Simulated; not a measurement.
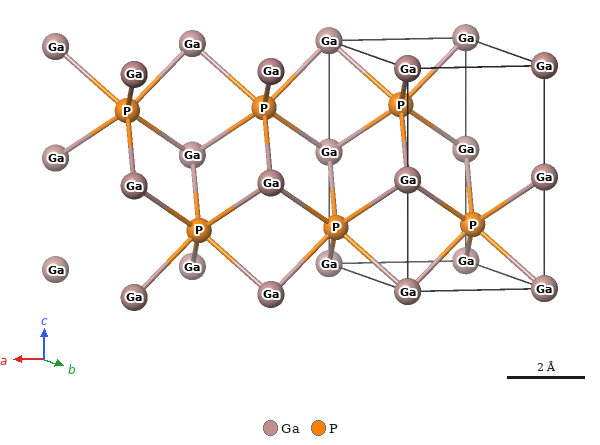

*The structure as given in the input (ball-and-stick view of the cell of the calculation, repeated 3 × 1 × 1, seen at an oblique angle). An atom can appear more than once, as a periodic image.*

Near neighbours in the periodic cell (some may lie outside the picture): Ga has 6 P at 2.57 Å; P has 6 Ga at 2.57 Å.

Single-point calculation of GaP

System: GaP (P6₃/mmc, 4 atoms in the cell).
Method: DFT, PBE, plane waves, PAW.

The structure was built on a prototype by a generator. The geometry comes from this level: r2SCAN.

## Input file
```yaml
crystal:
  lattice:
    - [3.5965004571, 0.0, 0.0]
    - [-1.7982502286, 3.1146607606, 0.0]
    - [0.0, 0.0, 6.0305309388]
  atoms:
    - { symbol: Ga, position: [0.0, 0.0, 0.0] }
    - { symbol: Ga, position: [0.0, 0.0, 0.5] }
    - { symbol: P, position: [0.3333333333, 0.6666666667, 0.25] }
    - { symbol: P, position: [0.6666666667, 0.3333333333, 0.75] }
kpoints:
  mp_grid: { grid: [6, 6, 4] }
hamiltonian:
  xc: pbe
scf:
  occupations: { method: fermi_dirac, width: 0.02 }
  n_extra_bands: 5
  mixing: { beta: -0.3 }
  max_iter: 79
output:
  forces: true
  stress: true
  eigenvalues: true
```

Command:
```bash
dft run input.yaml --threads 4 --pin off --max-ram 3686MiB --backend cpu --events-out ev --progress --plain --runs-dir out
```

## Output
```
Error: invalid value for `scf.mixing.beta`: must be finite and in (0, 1]; got -0.3
```

## What the run reported

- outcome: refused by the program
- space group (tolerance 0.01 Å): P6₃/mmc (194)
- hardware: 4 threads of Arm Neoverse N1, 60 GiB of memory available, shared host

## What went wrong

Some settings of this run were drawn to be unusual or wrong. The program refused the input: “invalid value for `scf.mixing.beta`: must be finite and in (0, 1]; got -0.3”

The run behind this (4 atoms in its input) lasted 0.03 s of wall time on 4 threads of Arm Neoverse N1. The machine was shared, and the program was a development build.
